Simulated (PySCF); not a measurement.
Geometry relaxation of H2

System: H2.
Method: RKS PBE0-D4/def2-TZVP, density fitting (PySCF 2.14.0).

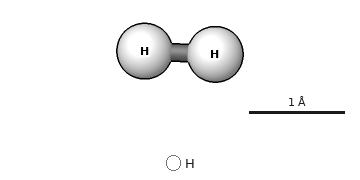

The structure as given in the input (ball-and-stick view, seen at a tilt).

The input:
```python
import json, numpy as np
from pyscf import gto, scf, dft, mp, cc
EV, BOHR = 27.211386245988, 0.529177210903
mol = gto.M(atom="""
H 1.016497 -1.679631 -2.109891
H 1.331837 -1.333793 -1.528649
""", basis="def2-tzvp", charge=0, spin=0, max_memory=8670, verbose=0)
def mean_field(mol, dm=None):
    mf = dft.RKS(mol, xc="pbe0").density_fit()
    mf.conv_tol = 1e-9; mf.grids.level = 4
    mf.kernel(dm0=dm)
    if not mf.converged: mf = mf.newton().run(mf.mo_coeff, mf.mo_occ)
    assert mf.converged
    return mf
def d4(mol):
    from pyscf.dispersion.dftd4 import DFTD4Dispersion
    real = gto.M(atom=[(mol.atom_pure_symbol(i), mol.atom_coord(i)) for i in range(2)], unit='B', charge=mol.charge, spin=None, basis='def2-svp', verbose=0)
    r = DFTD4Dispersion(real, xc="pbe0", atm=True).get_dispersion(grad=True); return r["energy"], r["gradient"]
def energy_and_gradient(mol, dm=None):
    mf = mean_field(mol, dm); e, g = d4(mol)
    return mf, (mf.e_tot + e) * EV, (mf.nuc_grad_method().kernel()[:2] + g) * EV / BOHR
out = {}
# rational-function steps on a BFGS-updated Hessian; the first Hessian (eV/A^2) comes from GFN2-xTB
H = np.load("h0.npy"); x = mol.atom_coords(unit="A").ravel(); dm = old = None; trust = 0.2; steps = []
for it in range(90):
    mol.set_geom_(x.reshape(-1, 3), unit="A"); mf, e, g = energy_and_gradient(mol, dm); g = g.ravel(); dm = mf.make_rdm1()
    print(f"relax step {it + 1}: E = {e:.6f} eV, largest force component {abs(g).max():.4f} eV/A", flush=True); steps.append([e, x.reshape(-1, 3).tolist(), (-g).reshape(-1, 3).tolist()])
    if abs(g).max() < 0.008: out['converged'] = True; break
    if old is not None:
        s, z = x - old[0], g - old[1]
        if s @ z > 1e-8: H = H + np.outer(z, z) / (s @ z) - np.outer(H @ s, H @ s) / (s @ H @ s)
        trust = max(0.03, trust / 2) if e > old[2] + 1e-4 else min(0.35, trust * 1.3)
    w, V = np.linalg.eigh(H); w = np.maximum(abs(w), 0.08); f = V.T @ g; M = np.diag(np.append(w, 0.0)); M[-1, :-1] = M[:-1, -1] = f
    dx = V @ (-f / (w - np.linalg.eigvalsh(M)[0])); big = np.linalg.norm(dx.reshape(-1, 3), axis=1).max(); dx *= min(1, trust / big)
    old = (x, g, e); x = x + dx
out.update(energy=e, forces=steps[-1][2], positions=steps[-1][1], steps=steps)
out['s2'] = mf.spin_square()[0]; out['nelec'] = mol.nelec
print(f"Total energy {out['energy']:.6f} eV, <S^2> {out['s2']:.4f}")
json.dump(out, open("out.json", "w"), default=float)
```

Launched with:
```bash
OMP_NUM_THREADS=4 python run.py
```

Output:
```
relax step 1: E = -31.790799 eV, largest force component 0.0060 eV/A
Total energy -31.790799 eV, <S^2> 0.0000
```

Summary:

- outcome: converged
- total energy: −31.7908 eV
- largest force (length of the vector): 0.008 eV/Å
- hardware: 4 threads of Intel Xeon @ 2.50GHz, 180 GiB of memory available, shared host
- wall time: 2.5 s (CPU time 3.3 s)
- peak memory: 0.16 GiB
